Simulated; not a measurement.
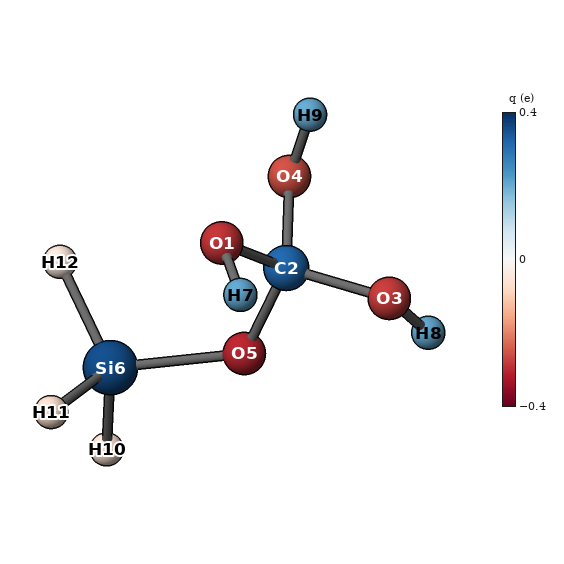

Atoms are coloured by their Mulliken charges. The computed structure is the end point of a PBE0-D4/def2-TZVP optimisation. No frequency run is at hand to confirm it as a minimum. Level of theory: RKS PBE-D4/def2-TZVPP.

Which atom carries the highest charge (most positive or least negative)?

Si6 (0.35 e).

And the lowest?

O5 (−0.30 e).

Give the Mulliken charges atom by atom.

```json
{"atom": "O1", "value (e)": "−0.28"}
{"atom": "C2", "value (e)": "0.31"}
{"atom": "O3", "value (e)": "−0.28"}
{"atom": "O4", "value (e)": "−0.25"}
{"atom": "O5", "value (e)": "−0.30"}
{"atom": "Si6", "value (e)": "0.35"}
{"atom": "H7", "value (e)": "0.21"}
{"atom": "H8", "value (e)": "0.21"}
{"atom": "H9", "value (e)": "0.21"}
{"atom": "H10", "value (e)": "−0.06"}
{"atom": "H11", "value (e)": "−0.07"}
{"atom": "H12", "value (e)": "−0.05"}
```

Mulliken values depend strongly on the basis set and can even reverse the polarity of a bond.

Run time: the PBE-D4/def2-TZVPP single point behind this (12 atoms in its input) took 2.5 s (wall time) on 4 threads of Arm Neoverse V2. Launch command: `dft run in.yaml --threads 4 --pin off --events-out ev --progress --plain --max-ram 10444MiB`. The host was shared, and the program was a development build.
